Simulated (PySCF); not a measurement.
# Run report: B2NH5, spin–spin coupling calculation

B2NH5, computed with PBE0/6-311G** indirect spin-spin coupling, non-relativistic, gas phase (PySCF 2.14.0).

The geometry comes from this level: GFN2-xTB. Figures and captions count atoms from 1; the log counts them from 0 in places.

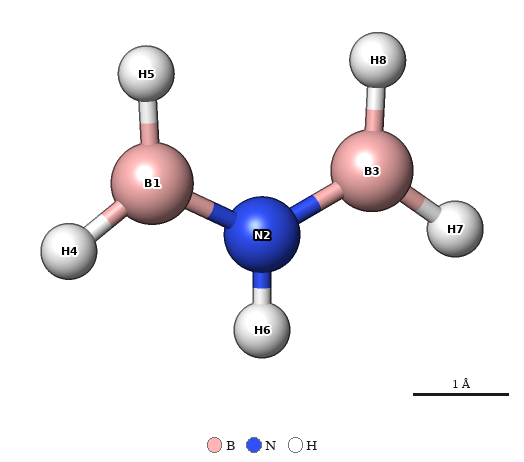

Fig. 1: The input geometry (ball-and-stick view, seen at a tilt; atoms are numbered from 1 in the order of the input). Bond lengths as drawn: B–H 1.17 Å, B–N 1.41 Å and H–N 1.01 Å.

## The input
```
{"job": {"kind": "j", "xc": "PBE0", "basis": "6-311G**"}, "charge": 0, "multiplicity": 1}
B      1.088339     0.155182     0.670818
N      0.118555    -0.384488    -0.197522
B     -1.166607     0.111709    -0.493489
H      2.114241    -0.398293     0.799743
H      0.849928     1.143844     1.246081
H      0.379403    -1.241486    -0.668665
H     -1.847537    -0.473536    -1.247468
H     -1.527265     1.096480     0.021418
```

The first line tells a small driver script what to run in PySCF; the rest is the geometry in Å.

Launched with:
```bash
OMP_NUM_THREADS=1 python <driver script> task.json out
```

## The program's output
```
coarse grid: 6336 points
cycle   1  E = -107.3662656267  dE =  6.670e-02  |g| = 2.944e-01  |ddm| = 1.922e+00
cycle   2  E = -107.3612202961  dE =  5.045e-03  |g| = 3.558e-01  |ddm| = 4.150e-01
cycle   3  E = -107.3876822493  dE = -2.646e-02  |g| = 5.370e-02  |ddm| = 2.065e-01
cycle   4  E = -107.3883389722  dE = -6.567e-04  |g| = 1.226e-02  |ddm| = 3.887e-02
cycle   5  E = -107.3883781979  dE = -3.923e-05  |g| = 1.107e-03  |ddm| = 9.938e-03
cycle   6  E = -107.3883785974  dE = -3.995e-07  |g| = 1.589e-04  |ddm| = 1.341e-03
final grid: 60272 points
cycle   7  E = -107.3809922311  dE = -2.039e-05  |g| = 5.968e-03  |ddm| = 1.522e-02
cycle   8  E = -107.3809868058  dE =  5.425e-06  |g| = 7.931e-03  |ddm| = 8.161e-03
cycle   9  E = -107.3810000657  dE = -1.326e-05  |g| = 8.379e-04  |ddm| = 4.243e-03
cycle  10  E = -107.3810002328  dE = -1.670e-07  |g| = 8.878e-05  |ddm| = 5.884e-04
cycle  11  E = -107.3810002349  dE = -2.133e-09  |g| = 1.427e-05  |ddm| = 8.826e-05
cycle  12  E = -107.3810002349  dE = -5.102e-11  |g| = 3.398e-06  |ddm| = 1.427e-05
```

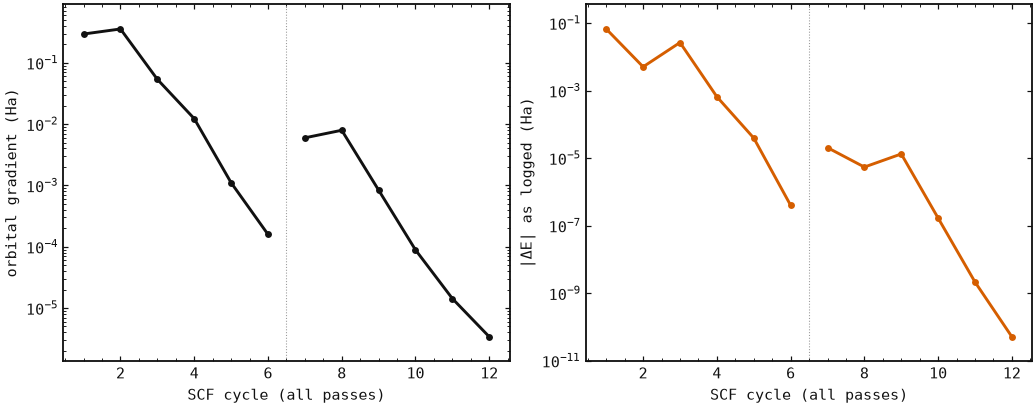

Fig. 2: Convergence of the self-consistent field: orbital gradient and size of the energy change against the SCF cycle. The dotted line marks the change from a coarse to the final integration grid. The first 6 cycles use a coarse grid, the final grid takes over at cycle 7, and the field converges after 12 cycles in all.

```
converged SCF energy = -107.3810002349

Indirect spin-spin couplings (Hz)
  i      j    bonds     total        FC       PSO       DSO        SD
  0 B    1 N    1    -20.947   -23.518     2.776    -0.057    -0.149
  0 B    2 B    2      1.137     0.848     0.300    -0.191     0.180
  0 B    3 H    1    116.278   116.474    -1.123     0.517     0.411
  0 B    4 H    1    121.483   121.678    -1.164     0.541     0.428
  0 B    5 H    2     -3.417    -2.012    -0.417    -0.919    -0.069
  0 B    6 H    3      6.647     6.805     0.507    -0.645    -0.021
  0 B    7 H    3      4.867     4.994     0.050    -0.173    -0.004
  1 N    2 B    1    -20.952   -23.522     2.776    -0.057    -0.149
  1 N    3 H    2     -1.155    -1.657     0.394     0.119    -0.011
  1 N    4 H    2     -3.097    -3.663     0.454     0.113    -0.002
  1 N    5 H    1    -65.951   -63.141    -2.297    -0.281    -0.233
  1 N    6 H    2     -1.141    -1.644     0.395     0.120    -0.011
  1 N    7 H    2     -3.092    -3.658     0.455     0.113    -0.002
  2 B    3 H    3      6.646     6.805     0.507    -0.645    -0.021
  2 B    4 H    3      4.864     4.991     0.051    -0.174    -0.004
  2 B    5 H    2     -3.372    -1.968    -0.413    -0.921    -0.070
  2 B    6 H    1    116.323   116.518    -1.123     0.517     0.411
  2 B    7 H    1    121.454   121.648    -1.164     0.542     0.428
  3 H    4 H    2      7.637     7.920     1.735    -2.274     0.257
  3 H    5 H    3      6.774     6.972     0.188    -0.483     0.097
  3 H    6 H    4      0.710     0.982     1.136    -1.408     0.000
  3 H    7 H    4     -0.238     0.070     1.089    -1.390    -0.006
  4 H    5 H    3     10.145    10.961     2.456    -3.279     0.007
  4 H    6 H    4     -0.238     0.070     1.089    -1.390    -0.006
  4 H    7 H    4      0.176     0.076    -0.528     0.616     0.011
  5 H    6 H    3      6.769     6.969     0.193    -0.489     0.097
  5 H    7 H    3     10.170    10.986     2.459    -3.282     0.007
  6 H    7 H    2      7.671     7.955     1.738    -2.278     0.256
```

## Key numbers

| quantity | value |
| --- | --- |
| outcome | converged |
| total energy | −107.381000 hartree |
| HOMO | −9.30 eV |
| LUMO | −1.28 eV |
| dipole moment | 1.29 D |
| hardware | 1 CPU thread, shared host |
| wall time | 3.7 s |
| peak memory | 0.43 GiB |

## Remarks

Settings chosen away from the usual ones: PBE0/6-311G**.

Hardware: one thread of Arm Neoverse V2. The machine was shared with other jobs.
